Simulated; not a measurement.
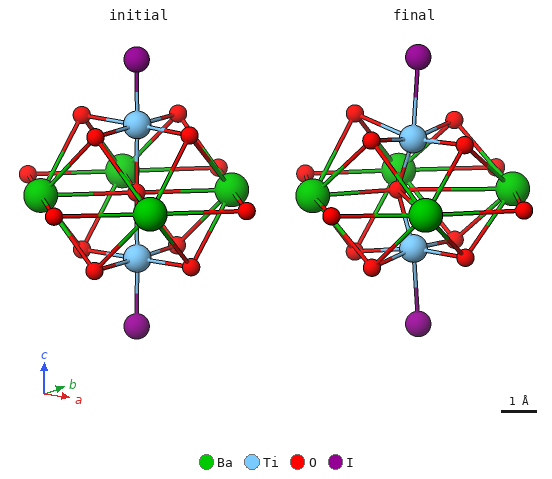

The structure of a defect cell of composition Ba8Ti8O23I (cell charge −1) before (left) and after (right) a relaxation, at one scale.

Style: ball-and-stick. Shown: the atoms within 4.2 Å of the atom that moves most (axes of the cell of the calculation (origin shifted)), from a free direction.

The atoms of the start lie slightly off their symmetric places, so part of the fall in energy undoes that.

The calculation used an electronic-structure code, DFT, PBEsol, PAW, plane waves. Settings: plane-wave cutoff 420 eV; k-point mesh 1 × 1 × 1; mesh shifted by (0.25, 0.25, 0.25); no spin polarisation; atoms relaxed in a fixed cell; force threshold 0.03 eV/Å; at most 80 steps.

> What changed between the two?

The energy falls by 8.485 eV per cell of the calculation in 13 geometry steps. Largest force component: 24 eV/Å at the start, 0.024 eV/Å at the end. The atom that moves furthest is an O atom (0.53 Å along −a). By element the largest moves are O 0.53 Å, Ti 0.42 Å, Ba 0.37 Å, I 0.25 Å. The cell stays as it was. Near-neighbour distances that change, for instance: Ba–O 2.816 → 3.394 Å, Ba–O 2.793 → 3.341 Å, I–Ti 1.937 → 2.384 Å, I–Ti 2.029 → 2.380 Å. Among the angles between lasting bonds that change: Ti–O–Ti 177.5° → 133.7°, O–Ti–I 177.8° → 150.4°, O–Ti–O 89.8° → 113.7°. Cost: 69 s on 7 threads of Arm Neoverse-V2, peak memory 1.2 GiB.

Limits of the set-up: the periodic images lie only 7.9 Å apart, so the values are limited by the cell's size; the cell is charged, on a uniform background, and energies carry no finite-size correction.
